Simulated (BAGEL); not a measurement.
# C3H4NS (SMILES CC(=S)C=[N]) at ROHF/6-31G(d) (density fitting with qzvpp-jkfit, spherical functions)

Aim: the vertical ionisation energy of C3H4NS at ROHF/6-31G* (density fitting with qzvpp-jkfit, spherical functions), from 2 runs. 

The calculation is run with BAGEL 1.2.2.

2 further runs of the same task are left out: 2 that didn't finish.

## Step 1: Starting point

C3H4NS has 9 atoms, charge 0, and is taken as a doublet. SMILES: `CC(=S)C=[N]`. The coordinates come from a GFN2-xTB relaxation. This is one conformer, not always the lowest.

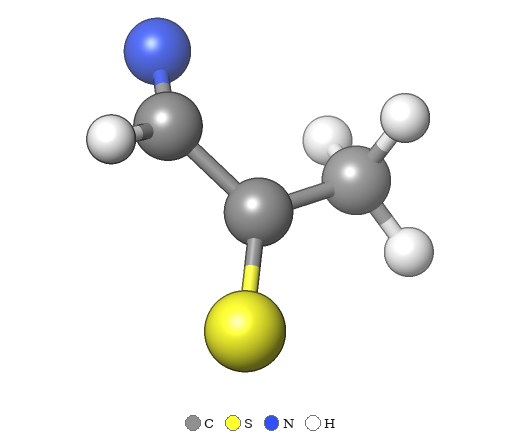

Viewed from a chosen angle; carbon grey, sulfur yellow, nitrogen blue, hydrogen white.

## Step 2: The energy at ROHF/6-31G(d) (density fitting with qzvpp-jkfit, spherical functions)

The input, hf.json:

```json
{ "bagel": [

{
  "title": "molecule",
  "basis": "6-31gs.json",
  "df_basis": "qzvpp-jkfit",
  "angstrom": true,
  "geometry": [
    { "atom": "C", "xyz": [      -0.165580,      -0.950500,      -0.613910 ] },
    { "atom": "C", "xyz": [       0.313290,      -0.094970,       0.495070 ] },
    { "atom": "S", "xyz": [       1.129740,      -0.645100,       1.777140 ] },
    { "atom": "C", "xyz": [      -0.042460,       1.357540,       0.379190 ] },
    { "atom": "N", "xyz": [      -0.961290,       1.762300,      -0.319980 ] },
    { "atom": "H", "xyz": [      -1.192040,      -0.675940,      -0.861590 ] },
    { "atom": "H", "xyz": [       0.434090,      -0.751400,      -1.504400 ] },
    { "atom": "H", "xyz": [      -0.089980,      -2.005010,      -0.362440 ] },
    { "atom": "H", "xyz": [       0.574230,       2.003090,       1.010920 ] }
  ]
},

{
  "title": "rohf",
  "nopen": 1
},

{
  "title": "print",
  "file": "orbitals.molden",
  "orbitals": true
}

]}
```

The basis set 6-31G* is read from a file made from the Basis Set Exchange's data (not shown).

Started as:

```
$ BAGEL_NUM_THREADS=1 BAGEL hf.json > hf.out
```

Log:

```text
* using 1 threads per process

  ===============================================================
  ===============================================================

  *** Geometry ***

  { "atom" : "C", "xyz" : [     -0.312901,     -1.796185,     -1.160122 ] },
  { "atom" : "C", "xyz" : [      0.592032,     -0.179467,      0.935547 ] },
  { "atom" : "S", "xyz" : [      2.134899,     -1.219062,      3.358308 ] },
  { "atom" : "C", "xyz" : [     -0.080238,      2.565379,      0.716565 ] },
  { "atom" : "N", "xyz" : [     -1.816575,      3.330264,     -0.604675 ] },
  { "atom" : "H", "xyz" : [     -2.252629,     -1.277341,     -1.628169 ] },
  { "atom" : "H", "xyz" : [      0.820311,     -1.419940,     -2.842904 ] },
  { "atom" : "H", "xyz" : [     -0.170038,     -3.788920,     -0.684912 ] },
  { "atom" : "H", "xyz" : [      1.085137,      3.785292,      1.910362 ] },

  Number of auxiliary basis functions:      502

  Since a DF basis is specified, we compute 2- and 3-index integrals:
    o Being stored without compression. Storage requirement is 0.027 GB

  Number of basis functions:       82
  Number of electrons      :       45

    * METHOD: MOLECULE                             0.19

  *** Open-shell HF ***

  === Nuclear Repulsion ===
   192.1238200609

      * DIIS with orbital gradients will be used.

  === ROHF iteration (6-31gs.json) ===
      0       -567.43189037          0.04247407           0.10
      1       -567.44532972          0.04797410           0.10
      2       -567.26175717          0.05531817           0.10
      3       -567.78354960          0.00817226           0.10
      4       -567.80945133          0.00426971           0.10
      5       -567.81742196          0.00199116           0.10
      6       -567.82067070          0.00072528           0.10
      7       -567.82124418          0.00031063           0.10
      8       -567.82130901          0.00015499           0.10
      9       -567.82135852          0.00009148           0.10
     10       -567.82137227          0.00005782           0.10
     11       -567.82137848          0.00002685           0.09
     12       -567.82137809          0.00001318           0.09
     13       -567.82137791          0.00000577           0.10
     14       -567.82137785          0.00000267           0.10
     15       -567.82137796          0.00000143           0.09
     16       -567.82137803          0.00000092           0.10
     17       -567.82137808          0.00000063           0.10
     18       -567.82137810          0.00000039           0.10
     19       -567.82137811          0.00000023           0.11
     20       -567.82137811          0.00000015           0.10
     21       -567.82137811          0.00000009           0.10
     22       -567.82137810          0.00000005           0.10
     23       -567.82137810          0.00000003           0.10
     24       -567.82137810          0.00000001           0.10
     25       -567.82137810          0.00000001           0.10
    * SCF iteration converged.

    * S^2 (ROHF) is 0.7500

    * Permanent dipole moment:
           (   -0.143335,     0.094800,     0.393888) a.u.

    * METHOD: ROHF                                 2.71

    * METHOD: PRINT                                0.01

  ===============================================================
```

Wall time 3.3 s (1 thread of Intel Xeon 6975P-C (Granite Rapids), shared host); peak memory 0.12 GiB.

## Step 3: The singlet cation

The input, job.json:

```json
{ "bagel" : [

{
  "title" : "molecule",
  "basis" : "6-31gs.json",
  "df_basis" : "qzvpp-jkfit",
  "angstrom" : true,
  "geometry" : [
    { "atom" : "C", "xyz" : [   -0.165580,   -0.950500,   -0.613910 ] },
    { "atom" : "C", "xyz" : [    0.313290,   -0.094970,    0.495070 ] },
    { "atom" : "S", "xyz" : [    1.129740,   -0.645100,    1.777140 ] },
    { "atom" : "C", "xyz" : [   -0.042460,    1.357540,    0.379190 ] },
    { "atom" : "N", "xyz" : [   -0.961290,    1.762300,   -0.319980 ] },
    { "atom" : "H", "xyz" : [   -1.192040,   -0.675940,   -0.861590 ] },
    { "atom" : "H", "xyz" : [    0.434090,   -0.751400,   -1.504400 ] },
    { "atom" : "H", "xyz" : [   -0.089980,   -2.005010,   -0.362440 ] },
    { "atom" : "H", "xyz" : [    0.574230,    2.003090,    1.010920 ] }
  ]
},
{
  "title" : "hf",
  "charge" : 1
},
{
  "title" : "print",
  "file" : "orbitals.molden",
  "orbitals" : true
}

]}
```

The basis set 6-31G* is read from a file made from the Basis Set Exchange's data (not shown).

Started as:

```
$ BAGEL_NUM_THREADS=1 BAGEL job.json > job.out
```

Log:

```text
* using 1 threads per process

  ===============================================================
  ===============================================================

  *** Geometry ***

  { "atom" : "C", "xyz" : [     -0.312901,     -1.796185,     -1.160122 ] },
  { "atom" : "C", "xyz" : [      0.592032,     -0.179467,      0.935547 ] },
  { "atom" : "S", "xyz" : [      2.134899,     -1.219062,      3.358308 ] },
  { "atom" : "C", "xyz" : [     -0.080238,      2.565379,      0.716565 ] },
  { "atom" : "N", "xyz" : [     -1.816575,      3.330264,     -0.604675 ] },
  { "atom" : "H", "xyz" : [     -2.252629,     -1.277341,     -1.628169 ] },
  { "atom" : "H", "xyz" : [      0.820311,     -1.419940,     -2.842904 ] },
  { "atom" : "H", "xyz" : [     -0.170038,     -3.788920,     -0.684912 ] },
  { "atom" : "H", "xyz" : [      1.085137,      3.785292,      1.910362 ] },

  Number of auxiliary basis functions:      502

  Since a DF basis is specified, we compute 2- and 3-index integrals:
    o Being stored without compression. Storage requirement is 0.027 GB

  Number of basis functions:       82
  Number of electrons      :       45

    * METHOD: MOLECULE                             0.27

  *** RHF ***

  === Nuclear Repulsion ===
   192.1238200609

      * DIIS with orbital gradients will be used.

  === RHF iteration (6-31gs.json) ===
      0       -567.05418625          0.02380804           0.05
      1       -566.80443394          0.03457704           0.05
      2       -567.40795243          0.00442626           0.05
      3       -567.42784346          0.00301442           0.05
      4       -567.43637939          0.00223768           0.05
      5       -567.44439758          0.00173447           0.05
      6       -567.45439137          0.00079272           0.05
      7       -567.45615467          0.00038854           0.05
      8       -567.45681104          0.00015290           0.05
      9       -567.45682568          0.00012786           0.05
     10       -567.45684488          0.00008539           0.05
     11       -567.45685514          0.00002891           0.05
     12       -567.45685735          0.00001778           0.05
     13       -567.45685860          0.00001069           0.05
     14       -567.45685906          0.00000677           0.05
     15       -567.45685924          0.00000437           0.05
     16       -567.45685932          0.00000266           0.05
     17       -567.45685934          0.00000119           0.05
     18       -567.45685935          0.00000063           0.05
     19       -567.45685935          0.00000041           0.05
     20       -567.45685935          0.00000026           0.05
     21       -567.45685935          0.00000017           0.05
     22       -567.45685935          0.00000011           0.05
     23       -567.45685935          0.00000007           0.05
     24       -567.45685935          0.00000006           0.05
     25       -567.45685935          0.00000003           0.05
     26       -567.45685935          0.00000002           0.05
     27       -567.45685935          0.00000001           0.05
    * SCF iteration converged.

    * Permanent dipole moment:
           (    0.267849,    -1.353369,     0.458244) a.u.

    * METHOD: HF                                   1.46

    * METHOD: PRINT                                0.01

  ===============================================================
```

It took 2.1 s on 1 thread of Intel Xeon 6975P-C (Granite Rapids), shared host; peak memory 0.11 GiB.

## Step 4: What came out

At ROHF/6-31G* (density fitting with qzvpp-jkfit, spherical functions):

```
                                          quantity          value
                      doublet C3H4NS: total energy  -567.82138 Eh
                     doublet C3H4NS: dipole moment         1.09 D
                              doublet C3H4NS: ⟨S²⟩          0.750
                      singlet cation: total energy  -567.45686 Eh
                       singlet cation: HOMO energy      -15.53 eV
                       singlet cation: LUMO energy       -7.45 eV
                     singlet cation: HOMO–LUMO gap        8.08 eV
vertical ionisation energy (to the singlet cation)       9.919 eV
```

The vertical ionisation energy comes to 9.92 eV (957 kJ/mol). Only the singlet of the ionised species was computed; a triplet could lie lower.
